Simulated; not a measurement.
# Al3AgRu: from a guess to a relaxed structure

Aim: relax a trial structure of Al3AgRu and see where it ends.

Computed with an electronic-structure code (DFT PBE, scalar-relativistic, plane waves, PAW, unless a step's input says otherwise).

1 further run of the same task is left out (it didn't finish).

## 1. The structure to begin with

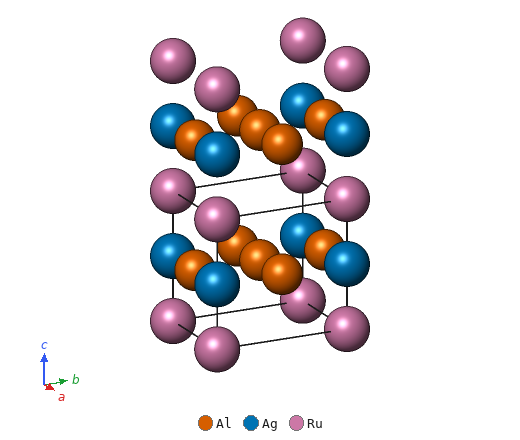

The starting structure, seen slightly off an axis (aluminium orange, silver blue, ruthenium pink). 1×1×2 cells are drawn. Atoms on the faces are drawn again on the opposite ones.

Structure file:

```
CELL_PARAMETERS angstrom
6.18670 0.00000 0.00000
-3.09335 5.35784 0.00000
0.00000 0.00000 4.50717
ATOMIC_POSITIONS crystal
Al 0.50000 0.00000 0.50000
Al 0.00000 0.50000 0.50000
Al 0.50000 0.50000 0.50000
Ag 0.00000 0.00000 0.50000
Ru 0.00000 0.00000 0.00000
```

Recipe of the guess: random cell by space group and Wyckoff sites (P6/mmm, No. 191). Its size is a rough estimate.

## 2. A first look at the guess

Contents of input.yaml:

```yaml
crystal:
  lattice:
    - [6.18669987, 0.0, 0.0]
    - [-3.09334994, 5.35783926, 0.0]
    - [0.0, 0.0, 4.50716981]
  atoms:
    - { symbol: Al, position: [0.5, 0.0, 0.5] }
    - { symbol: Al, position: [0.0, 0.5, 0.5] }
    - { symbol: Al, position: [0.5, 0.5, 0.5] }
    - { symbol: Ag, position: [0.0, 0.0, 0.5] }
    - { symbol: Ru, position: [0.0, 0.0, 0.0] }
basis:
  ecutwfc: 420
kpoints:
  mp_grid: { grid: [3, 3, 4] }
hamiltonian:
  xc: pbe
scf:
  occupations: { method: gaussian, width: 0.1 }
  lower_state_search: "off"
output:
  forces: true
  stress: true
  eigenvalues: true
```

The run is started by

```sh
> dft run input.yaml --threads 1 --pin off --max-ram 2560MiB --backend cpu --events-out ev --progress --plain --runs-dir out
```

Log, shortened:

```text
Warning: RAYON_NUM_THREADS=1 ignored (pool sized by the plan → 1); use --threads N
[...]
Pseudopotentials: kind: paw
Pseudopotential: Al, paw, valence charge 3, recommended cutoff 420 eV (normal), Al.paw
Pseudopotential: Ag, paw, valence charge 19, recommended cutoff 420 eV (normal), Ag.paw
Pseudopotential: Ru, paw, valence charge 16, recommended cutoff 420 eV (normal), Ru.paw
Functional definition: PBE
[...]
Crystal: 5 atoms, lattice volume = 149.401 Å³
Basis set: ecut = 420 eV, 2937 PW (Γ), exchange–correlation on 90×90×64 points (8 copies of the dense FFT grid, shifted against one another)
Bands: 27, of which v1, the nominal top of the filled ones, is band 22 counted from 1 (21 counted from 0)
[...]
SCF converged after 8 iterations
Free energy (F): -15073.006469 eV
[...]
E sigma→0 (E₀):  -15072.991886 eV
Entropy (-TS):   -0.029165 eV (-5.833 meV/atom)
Fermi energy:    5.064778 eV
[...]
--- Forces (eV/Å), atoms counted from 1 ---
  atom   1  Al     0.00000000    -0.00000000    -0.00000000
  atom   2  Al    -0.00000000     0.00000000    -0.00000000
  atom   3  Al     0.00000000     0.00000000     0.00000000
  atom   4  Ag     0.00000000    -0.00000000     0.00000000
  atom   5  Ru     0.00000000    -0.00000000     0.00000000
[...]
--- Stress (GPa, compression-positive) ---
       -9.499566      -0.000000       0.000000
       -0.000000      -9.499566       0.000000
        0.000000       0.000000      13.189700
  P = ⅓ Tr σ = -1.9365 GPa (-19.365 kbar)
--- Band table (eV; the first three rows and the last of 9) ---
[... band rows left out ...]
[...]
```

Run time: 3.3 s. Hardware: 1 thread of Intel Xeon at 2.60GHz (Ice Lake), shared host; peak memory 0.46 GiB.

The probe gives pressure -1.9 GPa, largest force 0.00 eV/Å, gap on this mesh none (metal). A guess like this is first relaxed loosely on the coarse mesh.

## 3. Coarse relaxation

Changes to input.yaml since step 2:

```diff
@@ -24 +24,6 @@
   eigenvalues: true
+relax:
+  adjacent_minimum: "off"
+  f_tol: 0.04
+  max_steps: 70
+  cell: { stress_tol: 0.4 }
```

The run is started by

```sh
> dft run input.yaml --threads 1 --pin off --max-ram 2560MiB --backend cpu --events-out ev --progress --plain --runs-dir out
```

Log:

```text
Warning: RAYON_NUM_THREADS=1 ignored (pool sized by the plan → 1); use --threads N
Engine: dft, x86_64-unknown-linux-gnu
Pseudopotentials: kind: paw
Pseudopotential: Al, paw, valence charge 3, recommended cutoff 420 eV (normal), Al.paw
Pseudopotential: Ag, paw, valence charge 19, recommended cutoff 420 eV (normal), Ag.paw
Pseudopotential: Ru, paw, valence charge 16, recommended cutoff 420 eV (normal), Ru.paw
Functional definition: PBE
  parameter kappa = 0.804
  parameter beta = 0.06672455060314922
  exchange = pbe_x(kappa = kappa, mu = beta*pi^2/3)
  correlation = pbe_c(beta = beta)
Crystal: 5 atoms, lattice volume = 149.401 Å³
Basis set: ecut = 420 eV, 2937 PW (Γ), exchange–correlation on 90×90×64 points (8 copies of the dense FFT grid, shifted against one another)
Bands: 27, of which v1, the nominal top of the filled ones, is band 22 counted from 1 (21 counted from 0)
Symmetry: 24 space group operations
Space group: P6/mmm (ITA 191), of the structure as read, at distance tolerance 5.3e-5 Å
k-points: 9 of 36
Non-local potential: Al, projectors of the file, l = 0: 2, l = 1: 2, l = 2: 1
Non-local potential: Ag, projectors of the file, l = 0: 3, l = 1: 2, l = 2: 2, l = 3: 1
Non-local potential: Ru, projectors of the file, l = 0: 3, l = 1: 2, l = 2: 2, l = 3: 1
PAW form: soft (Blöchl's): semilocal exchange-correlation on the pseudo side does not see the compensation charge
PAW one-centre angular grid: Al, 110 points (default); XC on 64 Gauss nodes
PAW one-centre angular grid: Ag, 590 points (default); XC on 64 Gauss nodes
PAW one-centre angular grid: Ru, 590 points (default); XC on 64 Gauss nodes
Initial density: superposition of atomic densities (neutral atoms: chi_scale 0, normalization atom), corrected by the library's trained network
Initial wavefunctions: pseudopotential atomic-orbital guess
Functional: x = pbe(κ = 0.804, μ = 0.2195149727645171), c = pbe(β = 0.06672455060314922)
SCF iter   1: F=—  HF=-15073.028474 eV  |F-HF|=—  |Δ(HF+E_count)|=         —  Δρ=1.17e-2  dr2=3.36e-1  ethr=1.77e-3  ⟨swp⟩=5.9  Hψ=1030  notcnv=0
preconditioner: auto → LDOS  [metal: Δε(μ)=0.021 eV  Ē_g=4.706 eV  σ=0.100 eV  W_gap=0.12  n_scr=26 (ndim 8)  ℏωp=16.1 eV  f_vac=0.011  D(μ)=6.53/eV (n_scr^D=58)  β→1.0]
SCF iter   2: F=—  HF=-15073.017556 eV  |F-HF|=—  |Δ(HF+E_count)|=   1.09e-2  Δρ=1.04e-2  dr2=8.10e-2  ethr=7.65e-4  ⟨swp⟩=2.2  Hψ=391  notcnv=0
preconditioner: auto → Kerker (q_TF=auto, 2.225 Å⁻¹)  [metal: Δε(μ)=0.091 eV  Ē_g=4.666 eV  σ=0.100 eV  W_gap=0.47  n_scr=26 (ndim 8)  ℏωp=16.1 eV  f_vac=0.007  D(μ)=4.49/eV (n_scr^D=26)  β→0.5]
SCF iter   3: F=—  HF=-15073.006698 eV  |F-HF|=—  |Δ(HF+E_count)|=   1.09e-2  Δρ=2.55e-3  dr2=1.02e-2  ethr=1.84e-4  ⟨swp⟩=1.4  Hψ=246  notcnv=0
SCF iter   4: F=—  HF=-15073.006326 eV  |F-HF|=—  |Δ(HF+E_count)|=   3.72e-4  Δρ=8.80e-4  dr2=8.99e-4  ethr=2.31e-5  ⟨swp⟩=1.3  Hψ=245  notcnv=0
SCF iter   5: F=—  HF=-15073.006468 eV  |F-HF|=—  |Δ(HF+E_count)|=   1.42e-4  Δρ=1.46e-4  dr2=3.79e-5  ethr=2.04e-6  ⟨swp⟩=2.0  Hψ=356  notcnv=0
SCF iter   6: F=—  HF=-15073.006468 eV  |F-HF|=—  |Δ(HF+E_count)|=   2.41e-7  Δρ=6.87e-5  dr2=7.82e-6  ethr=8.62e-8  ⟨swp⟩=2.1  Hψ=387  notcnv=0
SCF iter   7: F=—  HF=-15073.006468 eV  |F-HF|=—  |Δ(HF+E_count)|=   2.74e-7  Δρ=2.37e-5  dr2=7.73e-7  ethr=1.78e-8  ⟨swp⟩=2.2  Hψ=400  notcnv=0
SCF iter   8: F=-15073.006469 eV  HF=-15073.006469 eV  |F-HF|=4.34e-8  |Δ(HF+E_count)|=   4.67e-7  Δρ=7.51e-6  dr2=9.41e-8  ethr=2.27e-10  ⟨swp⟩=6.1  Hψ=1043  notcnv=0
SCF 1 converged in 8 iterations: F = -15073.006469 eV  dr2 = 9.41e-8
relax step   1: F+E_penalty+E_count = -15073.00646877 eV  Δ(F+E_penalty+E_count) = +0.000e0 eV  max|allowed force component| = 2.553e-28 eV/Å  Δτ_max = 0.0000 Å  P = -1.936 GPa  Ω = 149.401 Å³  (8 SCF iters, dr2 threshold 1.00e-7 eV, accepted)
Crystal: 5 atoms, lattice volume = 141.435 Å³
Basis set: ecut = 420 eV, 2763 PW (Γ), exchange–correlation on 90×90×64 points (8 copies of the dense FFT grid, shifted against one another)
Initial density: handed on by an earlier stage of this run
Initial wavefunctions: those handed on with the density
iter 1 solved again at ethr=2.34e-3 eV; its pass at ethr=3.10e-3 eV (dr2=1.03e0 eV) is discarded
SCF iter   1: F=—  HF=-15074.337129 eV  |F-HF|=—  |Δ(HF+E_count)|=         —  Δρ=2.10e-2  dr2=9.97e-1  ethr=2.34e-3  ⟨swp⟩=1.0  Hψ=1457  notcnv=0
preconditioner: auto → LDOS  [metal: Δε(μ)=0.010 eV  Ē_g=4.688 eV  σ=0.100 eV  W_gap=0.06  n_scr=26 (ndim 8)  ℏωp=16.5 eV  f_vac=0.012  D(μ)=9.85/eV (n_scr^D=118)  β→1.0]
SCF iter   2: F=—  HF=-15074.291946 eV  |F-HF|=—  |Δ(HF+E_count)|=   4.52e-2  Δρ=1.30e-2  dr2=9.13e-2  ethr=2.27e-3  ⟨swp⟩=1.9  Hψ=267  notcnv=0
SCF iter   3: F=—  HF=-15074.272161 eV  |F-HF|=—  |Δ(HF+E_count)|=   1.98e-2  Δρ=3.67e-3  dr2=3.80e-2  ethr=2.08e-4  ⟨swp⟩=2.0  Hψ=453  notcnv=0
SCF iter   4: F=—  HF=-15074.270830 eV  |F-HF|=—  |Δ(HF+E_count)|=   1.33e-3  Δρ=2.10e-3  dr2=1.30e-2  ethr=8.64e-5  ⟨swp⟩=1.0  Hψ=258  notcnv=0
SCF iter   5: F=—  HF=-15074.269915 eV  |F-HF|=—  |Δ(HF+E_count)|=   9.15e-4  Δρ=5.93e-4  dr2=8.34e-4  ethr=2.95e-5  ⟨swp⟩=1.0  Hψ=242  notcnv=0
SCF iter   6: F=—  HF=-15074.269823 eV  |F-HF|=—  |Δ(HF+E_count)|=   9.19e-5  Δρ=1.13e-4  dr2=2.09e-5  ethr=1.90e-6  ⟨swp⟩=2.0  Hψ=330  notcnv=0
SCF iter   7: F=—  HF=-15074.269847 eV  |F-HF|=—  |Δ(HF+E_count)|=   2.37e-5  Δρ=4.51e-5  dr2=2.71e-6  ethr=4.76e-8  ⟨swp⟩=2.1  Hψ=408  notcnv=0
SCF iter   8: F=-15074.269846 eV  HF=-15074.269846 eV  |F-HF|=4.87e-8  |Δ(HF+E_count)|=   3.96e-7  Δρ=7.03e-6  dr2=8.85e-8  ethr=1.14e-9  ⟨swp⟩=6.2  Hψ=1019  notcnv=0
SCF 2 converged in 8 iterations: F = -15074.269846 eV  dr2 = 8.85e-8
relax step   2: F+E_penalty+E_count = -15074.26984633 eV  Δ(F+E_penalty+E_count) = -1.263e0 eV  max|allowed force component| = 9.006e-31 eV/Å  Δτ_max = 0.0000 Å  P = -3.814 GPa  Ω = 141.435 Å³  energy of the carried Pulay correction = +7.596e-4 eV  (8 SCF iters, dr2 threshold 5.00e-7 eV, accepted)
Crystal: 5 atoms, lattice volume = 130.108 Å³
Basis set: ecut = 420 eV, 2573 PW (Γ), exchange–correlation on 90×90×64 points (8 copies of the dense FFT grid, shifted against one another)
SCF iter   1: F=—  HF=-15075.267959 eV  |F-HF|=—  |Δ(HF+E_count)|=         —  Δρ=2.59e-2  dr2=1.92e0  ethr=3.10e-3  ⟨swp⟩=6.9  Hψ=1165  notcnv=0
preconditioner: auto → LDOS  [metal: Δε(μ)=0.020 eV  Ē_g=4.929 eV  σ=0.100 eV  W_gap=0.11  n_scr=26 (ndim 8)  ℏωp=17.2 eV  f_vac=0.013  D(μ)=8.56/eV (n_scr^D=94)  β→1.0]
SCF iter   2: F=—  HF=-15075.205725 eV  |F-HF|=—  |Δ(HF+E_count)|=   6.22e-2  Δρ=1.86e-2  dr2=5.16e-1  ethr=3.10e-3  ⟨swp⟩=2.0  Hψ=348  notcnv=0
SCF iter   3: F=—  HF=-15075.158131 eV  |F-HF|=—  |Δ(HF+E_count)|=   4.76e-2  Δρ=3.23e-3  dr2=2.13e-2  ethr=1.17e-3  ⟨swp⟩=2.0  Hψ=293  notcnv=0
SCF iter   4: F=—  HF=-15075.156747 eV  |F-HF|=—  |Δ(HF+E_count)|=   1.38e-3  Δρ=8.77e-4  dr2=1.68e-3  ethr=4.83e-5  ⟨swp⟩=1.3  Hψ=272  notcnv=0
SCF iter   5: F=—  HF=-15075.156787 eV  |F-HF|=—  |Δ(HF+E_count)|=   3.99e-5  Δρ=5.86e-4  dr2=7.60e-4  ethr=3.81e-6  ⟨swp⟩=1.6  Hψ=265  notcnv=0
SCF iter   6: F=—  HF=-15075.156740 eV  |F-HF|=—  |Δ(HF+E_count)|=   4.66e-5  Δρ=2.64e-4  dr2=1.47e-4  ethr=1.73e-6  ⟨swp⟩=1.2  Hψ=245  notcnv=0
SCF iter   7: F=—  HF=-15075.156733 eV  |F-HF|=—  |Δ(HF+E_count)|=   7.81e-6  Δρ=1.34e-4  dr2=3.41e-5  ethr=3.33e-7  ⟨swp⟩=2.1  Hψ=364  notcnv=0
SCF iter   8: F=—  HF=-15075.156730 eV  |F-HF|=—  |Δ(HF+E_count)|=   2.59e-6  Δρ=3.66e-5  dr2=1.74e-6  ethr=7.74e-8  ⟨swp⟩=1.2  Hψ=245  notcnv=0
SCF iter   9: F=-15075.156730 eV  HF=-15075.156730 eV  |F-HF|=3.98e-7  |Δ(HF+E_count)|=   7.37e-8  Δρ=1.38e-5  dr2=4.51e-7  ethr=1.14e-9  ⟨swp⟩=5.9  Hψ=1054  notcnv=0
SCF 3 converged in 9 iterations: F = -15075.156730 eV  dr2 = 4.51e-7
relax step   3: F+E_penalty+E_count = -15075.15672953 eV  Δ(F+E_penalty+E_count) = -8.869e-1 eV  max|allowed force component| = 2.235e-31 eV/Å  Δτ_max = 0.0000 Å  P = -2.862 GPa  Ω = 130.108 Å³  energy of the carried Pulay correction = +2.454e-3 eV  (9 SCF iters, dr2 threshold 5.00e-7 eV, accepted)
[... 12 lines left out ...]
relax step   4: F+E_penalty+E_count = -15075.71456718 eV  Δ(F+E_penalty+E_count) = -5.578e-1 eV  max|allowed force component| = 7.100e-31 eV/Å  Δτ_max = 0.0000 Å  P = -0.130 GPa  Ω = 119.683 Å³  energy of the carried Pulay correction = +4.090e-3 eV  (8 SCF iters, dr2 threshold 5.00e-7 eV, accepted)
[... 12 lines left out ...]
relax step   5: F+E_penalty+E_count = -15075.75463252 eV  Δ(F+E_penalty+E_count) = -4.007e-2 eV  max|allowed force component| = 3.681e-31 eV/Å  Δτ_max = 0.0000 Å  P = -1.242 GPa  Ω = 121.907 Å³  energy of the carried Pulay correction = +3.346e-3 eV  (7 SCF iters, dr2 threshold 5.00e-7 eV, accepted)
[... 13 lines left out ...]
relax step   6: F+E_penalty+E_count = -15075.76552168 eV  Δ(F+E_penalty+E_count) = -1.089e-2 eV  max|allowed force component| = 3.879e-31 eV/Å  Δτ_max = 0.0000 Å  P = +0.426 GPa  Ω = 118.332 Å³  energy of the carried Pulay correction = +4.100e-3 eV  (8 SCF iters, dr2 threshold 5.00e-7 eV, accepted)
[... 10 lines left out ...]
relax step   7: F+E_penalty+E_count = -15075.76691142 eV  Δ(F+E_penalty+E_count) = -1.390e-3 eV  max|allowed force component| = 5.785e-31 eV/Å  Δτ_max = 0.0000 Å  P = -0.029 GPa  Ω = 119.161 Å³  energy of the carried Pulay correction = +3.941e-3 eV  (5 SCF iters, dr2 threshold 5.00e-7 eV, accepted)
Basis set: ecut = 420 eV, 2363 PW (Γ), exchange–correlation on 72×72×72 points (8 copies of the dense FFT grid, shifted against one another)
Initial wavefunctions: pseudopotential atomic-orbital guess (no wavefunctions were taken with the density)
iter 1 solved again at ethr=6.05e-6 eV; its pass at ethr=3.10e-3 eV (dr2=2.66e-3 eV) is discarded
SCF iter   1: F=—  HF=-15075.767130 eV  |F-HF|=—  |Δ(HF+E_count)|=         —  Δρ=4.08e-4  dr2=2.08e-5  ethr=6.05e-6  ⟨swp⟩=2.9  Hψ=1600  notcnv=0
eigensolver tolerance schedule: the retry pair's looser diagonalisation over-reported the residual by 126.98 of it (diagonalisation noise at 0.33 of the residual, at the tolerance the schedule requests for it); recorded, not acted on — ethr = c·dr2/N_el stays at c = 1.0e-1
preconditioner: auto → LDOS  [metal: Δε(μ)=0.040 eV  Ē_g=5.452 eV  σ=0.100 eV  W_gap=0.22  n_scr=20 (ndim 8)  ℏωp=18.0 eV  f_vac=0.016  D(μ)=10.03/eV (n_scr^D=132)  β→1.0]
SCF iter   2: F=—  HF=-15075.767295 eV  |F-HF|=—  |Δ(HF+E_count)|=   1.65e-4  Δρ=1.39e-4  dr2=1.23e-5  ethr=4.72e-8  ⟨swp⟩=2.0  Hψ=443  notcnv=0
SCF iter   3: F=—  HF=-15075.767299 eV  |F-HF|=—  |Δ(HF+E_count)|=   4.61e-6  Δρ=6.75e-5  dr2=3.14e-6  ethr=2.79e-8  ⟨swp⟩=2.0  Hψ=391  notcnv=0
SCF iter   4: F=—  HF=-15075.767294 eV  |F-HF|=—  |Δ(HF+E_count)|=   5.48e-6  Δρ=1.38e-5  dr2=2.98e-7  ethr=7.15e-9  ⟨swp⟩=1.4  Hψ=249  notcnv=0
SCF iter   5: F=—  HF=-15075.767294 eV  |F-HF|=—  |Δ(HF+E_count)|=   1.19e-8  Δρ=6.46e-6  dr2=9.25e-8  ethr=6.78e-10  ⟨swp⟩=2.0  Hψ=379  notcnv=0
SCF iter   6: F=—  HF=-15075.767294 eV  |F-HF|=—  |Δ(HF+E_count)|=   1.81e-9  Δρ=3.07e-6  dr2=2.03e-8  ethr=2.10e-10  ⟨swp⟩=1.0  Hψ=243  notcnv=0
SCF iter   7: F=-15075.767294 eV  HF=-15075.767294 eV  |F-HF|=8.73e-10  |Δ(HF+E_count)|=   1.76e-9  Δρ=6.61e-7  dr2=1.04e-9  ethr=7.27e-12  ⟨swp⟩=3.2  Hψ=900  notcnv=0
SCF 8 converged in 7 iterations: F = -15075.767294 eV  dr2 = 1.04e-9
relax step   8: F+E_penalty+E_count = -15075.76729386 eV  Δ(F+E_penalty+E_count) = -3.824e-4 eV  max|allowed force component| = 3.813e-31 eV/Å  Δτ_max = 0.0000 Å  P = -0.002 GPa  Ω = 119.161 Å³  stress off target by 1.27e-1 GPa  SCF on the basis re-selected at this cell (its energy is not comparable with the rows above)  (7 SCF iters)
basis re-selected at this cell: Δ(F+E_penalty+E_count) = -3.824e-4 eV, ΔP = +0.028 GPa vs the last step (what re-selecting the basis moved, of the pressure what is left beyond the Pulay correction that the steps carried, after the strain that the cell walked since its last selection, with what the two solves' SCF thresholds leave and, on support functions, any second-order correction that the steps lacked; it is no measure of the basis error at this ecutwfc). The dense FFT grid was sized anew with the basis: this SCF ran on 36×36×36 points, the steps before it on 45×45×32, so part of this shift can come from that change (see relax.cell in the input reference). This SCF's stress stands 1.27e-1 GPa from its target on what of the cell is left free (relax.cell.stress_tol is 4.00e-1 GPa) and its largest allowed force component is 3.81e-31 eV/Å (relax.f_tol is 4.00e-2 eV/Å): within both
SCF converged after 7 iterations
Free energy (F): -15075.767294 eV
Harris-Foulkes:  -15075.767294 eV  (|F-HF|=8.73e-10)
Internal energy: -15075.717141 eV  (E = F + TS)
E sigma→0 (E₀):  -15075.742217 eV
Entropy (-TS):   -0.050153 eV (-10.031 meV/atom)
Fermi energy:    7.066839 eV
--- Per-component energies (eV) ---
  E_band       = -716.672257
  E_kinetic    = 1105.658660
  E_local      = -7137.562957  (includes V_loc(G=0)·N_el)
  E_nonlocal   = 456.983742
  E_hartree    = 3027.260857
  E_xc         = -488.818951
  E_vxc        = -553.146730  (∫ρ·V_xc dr)
  E_paw        = -8764.350541  (= ΣΔE_a)
  E_vpaw       = -643.125545  (= ΣTr[D̂ρ^β])
  E_aug_tail   = 0.000125  (compensation charges beyond the density's cutoff)
  E_ewald      = -3274.888077
  E_smearing   = -0.050153  (= −TS)
  E_closure    = -0.000000  (closes the sum)
  Σ components = -15075.767294   (vs F -15075.767294, Δ=0.00e0)
--- Forces (eV/Å), atoms counted from 1 ---
  atom   1  Al     0.00000000     0.00000000     0.00000000
  atom   2  Al    -0.00000000     0.00000000     0.00000000
  atom   3  Al     0.00000000     0.00000000     0.00000000
  atom   4  Ag     0.00000000     0.00000000     0.00000000
  atom   5  Ru    -0.00000000     0.00000000     0.00000000
  max |Σ_I F_I| component: 1.53e-30 eV/Å
--- Stress (GPa, compression-positive) ---
       -0.065873      -0.000000       0.000000
       -0.000000      -0.065873       0.000000
        0.000000       0.000000       0.126632
  P = ⅓ Tr σ = -0.0017 GPa (-0.017 kbar)
--- Band table (eV; the first three rows and the last of 9) ---
  k-point 0: bands = ["-86.3930", "-64.2750", "-49.9187", "-49.9187", "-49.7106", "-34.4776", "-34.2372", "-34.2372", "-2.2052", "0.4555", "0.4555", "0.6273", "1.1184", "1.1184", "3.8816", "4.9792", "4.9792", "5.4558", "5.7543", "6.2344", "6.2344", "7.0078", "7.0078", "7.0696", "7.8292", "7.8292", "10.9937"]
  k-point 1: bands = ["-86.3930", "-64.2752", "-49.9187", "-49.9187", "-49.7087", "-34.4846", "-34.2374", "-34.2374", "-2.1273", "0.4665", "0.4665", "1.0146", "1.2152", "1.2152", "3.9188", "4.3174", "4.7034", "4.7034", "5.8528", "6.3793", "6.3793", "7.3116", "7.3116", "7.5634", "7.5634", "7.7605", "10.7991"]
  k-point 2: bands = ["-86.3930", "-64.2754", "-49.9186", "-49.9186", "-49.7068", "-34.4916", "-34.2375", "-34.2375", "-2.0470", "0.4776", "0.4776", "1.3219", "1.3219", "1.5481", "3.5129", "3.9571", "4.4505", "4.4505", "6.0124", "6.6313", "6.6313", "7.1931", "7.1931", "7.3221", "7.6175", "7.6175", "11.2770"]
  k-point 8: bands = ["-86.3930", "-64.2754", "-49.9188", "-49.9188", "-49.7068", "-34.4916", "-34.2376", "-34.2376", "-0.1464", "-0.1464", "0.3753", "1.2445", "1.2445", "1.2519", "1.2519", "2.1651", "5.2582", "6.1624", "6.1624", "6.1942", "6.1942", "6.7456", "7.4345", "7.4345", "8.2844", "8.2844", "9.8575"]
--- Relaxed structure (7 steps of the walk, 7 accepted, 1 SCFs on fresh bases) ---
  F+E_penalty+E_count = -15075.76729386 eV   max|allowed force component| = 3.813e-31 eV/Å   (the final SCF, on the basis selected at the relaxed cell)
  cell:  # Å, volume = 119.1606 Å³
    - [5.21958707654223, 2.435490698143481e-9, 1.9114686748069468e-27]
    - [-2.6097935403803114, 4.520295004332776, 3.547703794271265e-18]
    - [5.453043162524321e-34, 2.98443134912194e-18, 5.050448123574386]
  atoms:
    - { symbol: Al, position: [0.49999999999999994, -1.470865699338129e-26, 0.5] }
    - { symbol: Al, position: [5.5346093898281257e-17, 0.49999999999999994, 0.5] }
    - { symbol: Al, position: [0.5, 0.5, 0.5] }
    - { symbol: Ag, position: [1.1074097180226606e-33, 0.0, 0.5] }
    - { symbol: Ru, position: [-1.202959415704801e-33, 5.764468507369293e-35, 1.304027139397137e-40] }
```

It took 27 s on 1 thread of Intel Xeon at 2.60GHz (Ice Lake), shared host; peak memory 0.48 GiB.

Step by step:

```csv
step,E - E(step 1) (eV/cell),largest force component (eV/Å),pressure (GPa),volume (Å³)
1,0.0000,0.0000,-1.94,149.40
2,-1.2634,0.0000,-3.81,141.43
3,-2.1503,0.0000,-2.86,130.11
4,-2.7081,0.0000,-0.13,119.68
5,-2.7482,0.0000,-1.24,121.91
6,-2.7591,0.0000,0.43,118.33
7,-2.7604,0.0000,-0.03,119.16
8,-2.7608,0.0000,0.00,119.16
```

Step 1 is the start. Step 8 repeats the geometry before it on a plane-wave basis chosen anew for that cell, so its energy need not be comparable with the rows above.

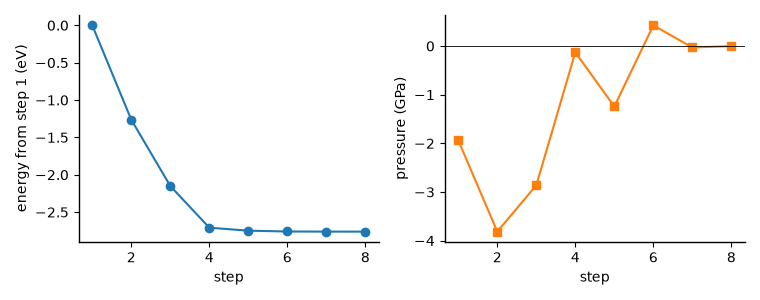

Energy and pressure along the relaxation.

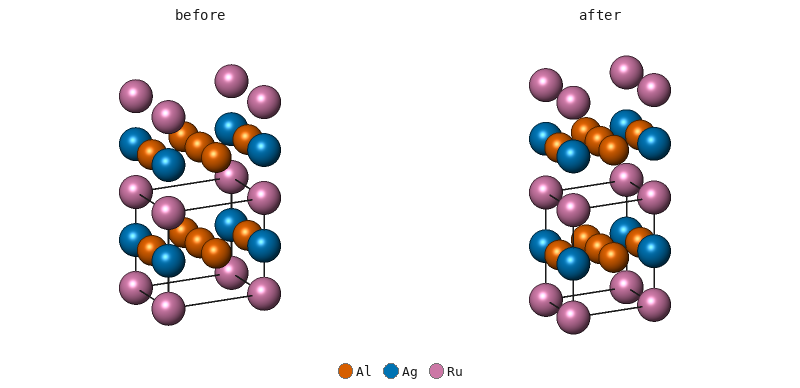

The structure before (left) and after (right) the relaxation, drawn at the same scale.

|  | before | after | change |
| --- | --- | --- | --- |
| a (Å) | 6.187 | 5.220 | -15.6 % |
| b (Å) | 6.187 | 5.220 | -15.6 % |
| c (Å) | 4.507 | 5.050 | +12.1 % |
| volume (Å³/atom) | 29.88 | 23.83 | -20.2 % |
| shortest distance (Å) | 2.254 | 2.525 | +12.1 % |
| space group (0.01 Å) | P6/mmm | P6/mmm | same |

The run keeps the 24 symmetry operations of the start, so it could not have lowered the symmetry.

[end of part 1 of 2]
